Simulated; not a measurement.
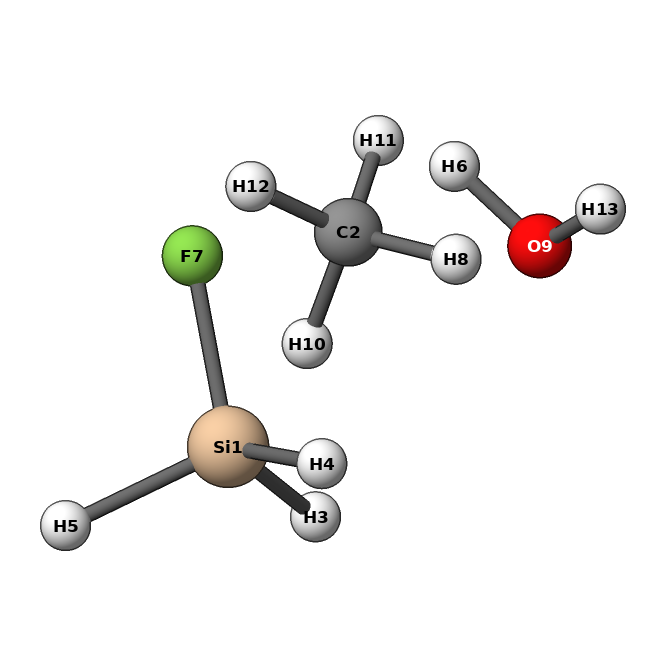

The questions are on Mulliken charges. Computed geometry: PBE0-D4/def2-TZVP optimisation. Method: RKS PBE0-D4/def2-TZVP.

Give the Mulliken charges atom by atom.

```json
{"atom": "Si1", "value (e)": "0.41"}
{"atom": "C2", "value (e)": "−0.57"}
{"atom": "H3", "value (e)": "−0.01"}
{"atom": "H4", "value (e)": "−0.04"}
{"atom": "H5", "value (e)": "−0.04"}
{"atom": "H6", "value (e)": "0.34"}
{"atom": "F7", "value (e)": "−0.34"}
{"atom": "H8", "value (e)": "0.16"}
{"atom": "O9", "value (e)": "−0.64"}
{"atom": "H10", "value (e)": "0.13"}
{"atom": "H11", "value (e)": "0.13"}
{"atom": "H12", "value (e)": "0.14"}
{"atom": "H13", "value (e)": "0.33"}
```

Mulliken values depend strongly on the basis set and can even reverse the polarity of a bond.

The PBE0-D4/def2-TZVP vibrational analysis behind this (13 atoms in its input) took 75 s of wall time on 8 threads of Arm Neoverse V2. The host was shared, so the time is rough. The program was a development build.
